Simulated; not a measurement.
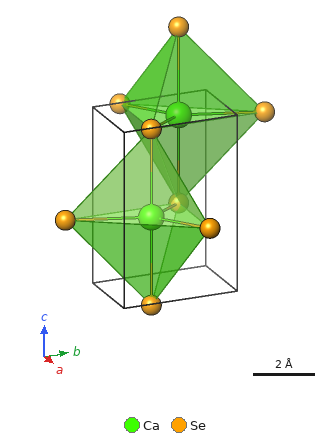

*The structure (polyhedral view of the cell of the calculation, seen slightly off an axis; polyhedra are completed across the faces of the cell).*

# Run report: CaSe, single-point calculation

The run: single-point calculation of CaSe (P6₃/mmc, 4 atoms in the cell). Method and program: DFT, r2SCAN, plane waves, PAW.

The structure was built on a prototype by a generator. The geometry comes from this level: r2SCAN.

## Input
```yaml
crystal:
  lattice:
    - [5.0055965804, 0.0, 0.0]
    - [-2.5027982902, 4.3349737997, 0.0]
    - [0.0, 0.0, 5.8757325013]
  atoms:
    - { symbol: Ca, position: [0.3333333333, 0.6666666667, -0.0624992791] }
    - { symbol: Ca, position: [0.6666666667, 0.3333333333, 0.4375007209] }
    - { symbol: Se, position: [0.3333333333, 0.6666666667, 0.4374992791] }
    - { symbol: Se, position: [0.6666666667, 0.3333333333, 0.9374992791] }
kpoints:
  mp_grid: { grid: [6, 6, 2] }
hamiltonian:
  xc: r2scan
scf:
  occupations: { method: fixed }
output:
  optics:
    e_range: [0.5, 15]
    de: 0.2
    sigma: -0.1
    scissors: 0.6
    scheme: fermi_dirac
    bands: auto
```

Machine: 4 threads of Intel Xeon (Sapphire Rapids), 192 GiB of memory available, shared host.

Command:
```bash
dft run input.yaml --threads 4 --pin off --max-ram 3686MiB --backend cpu --events-out ev --progress --plain --runs-dir out
```

## Log
```
Error: invalid value for `output.optics.sigma`: must be finite and > 0; got -0.1 eV
```

## What the run reported

- outcome: refused by the program
- space group (tolerance 0.01 Å): P6₃/mmc (194)

Some settings of this run were drawn to be unusual or wrong. The program refused the input: “invalid value for `output.optics.sigma`: must be finite and > 0; got -0.1 eV”

The run behind this (4 atoms in its input) lasted 0.12 s of wall time on 4 threads of Intel Xeon Platinum 8488C (Sapphire Rapids). The machine was shared, and the program was a development build.
